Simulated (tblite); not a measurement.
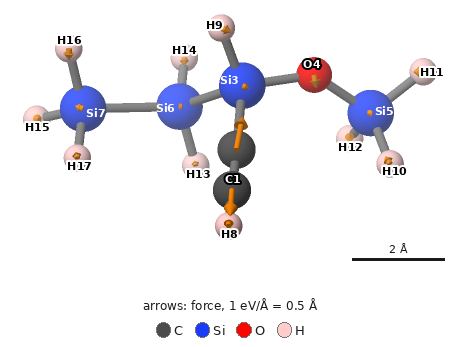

Starting geometry of C₂H₁₀OSi₄ with the computed forces as orange arrows. A ball-and-stick model, seen from a free direction.

These are results of GFN2-xTB geometry optimisation, gas phase in tblite, not measurements. 

What follows when this structure is relaxed?

It isn't relaxed: the largest force vector, on a C atom, is 1.87 eV/Å. The final displacements have little in common with the starting forces (cosine between the two patterns 0.22). An H atom moves most after the best rigid fit: 0.52 Å. By element the largest moves are H 0.52 Å, O 0.30 Å, Si 0.20 Å, C 0.12 Å. Near-neighbour distances that change, for instance: O–Si 1.653 → 1.615 Å, O–Si 1.664 → 1.630 Å, H–Si 1.497 → 1.466 Å, C–Si 1.887 → 1.858 Å. Bond angles that change, for instance: Si–O–Si 140.0° → 158.7°, Si–Si–H 108.4° → 119.5°, Si–Si–Si 104.0° → 114.3°. After 82 geometry steps the energy has fallen by 0.259 eV.

Timing: the GFN2-xTB geometry optimisation behind this (17 atoms in its input) took 1.4 s of wall time on one thread of Arm Neoverse N1, with a peak memory of 0.18 GiB. The host was shared, so the time is rough.
